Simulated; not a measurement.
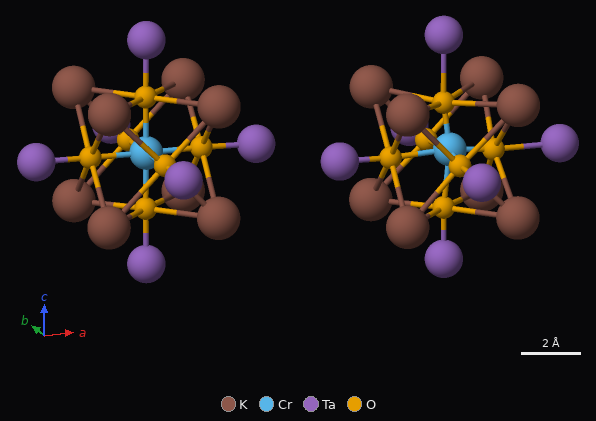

Two geometries of a defect cell of composition K$_{8}$CrTa$_{7}$O$_{24}$ (cell charge +1), drawn at one scale. One is the start of a relaxation, the other its converged end. A ball-and-stick model of the atoms within 4.2 Å of the atom that moves most (axes of the cell of the calculation (origin shifted)), seen slightly off an axis.

The calculation used DFT, PBEsol, PAW, plane waves. (plane-wave cutoff 420 eV; k-point mesh 1 × 1 × 1; mesh shifted by (0.25, 0.25, 0.25); no spin polarisation; atoms relaxed in a fixed cell; force threshold 0.03 eV/Å; at most 80 steps)

Which one is relaxed?

The right one is the relaxed one. The largest move is that of the Cr atom, 0.26 Å along [1 −1 1]. Largest moves by element: Cr 0.26 Å, O 0.21 Å, Ta 0.21 Å, K 0.07 Å. The cell doesn't change. Among the contacts that change: O–Ta 1.993 → 2.403 Å, O–Ta 2.018 → 2.404 Å, O–Ta 2.049 → 2.403 Å, Cr–O 1.999 → 1.656 Å. Among the angles between lasting bonds that change: K–O–Cr 88.6° → 103.0°, O–Cr–O 178.8° → 165.2°, K–O–Cr 89.7° → 103.1°. The energy falls by 2.101 eV per cell of the calculation in 10 geometry steps. Largest force component: 2.9 eV/Å at the start, 0.026 eV/Å at the end.

Limits of the set-up: the periodic images lie only 8.0 Å apart, so the values are limited by the cell's size; the cell is charged, on a uniform background, and energies carry no finite-size correction.

The PBEsol relaxation behind this (40 atoms in its input) took 22 s (wall time) on one NVIDIA H100 GPU, with 2 threads of AMD EPYC 7R13. Command: `dft run in.yaml --threads 2 --pin off --max-ram 20900MiB --runs-dir r --events-out ev --progress --plain --backend cuda --devices 0, --max-vram 18GiB`. The host was shared with other jobs. The program was a development build.
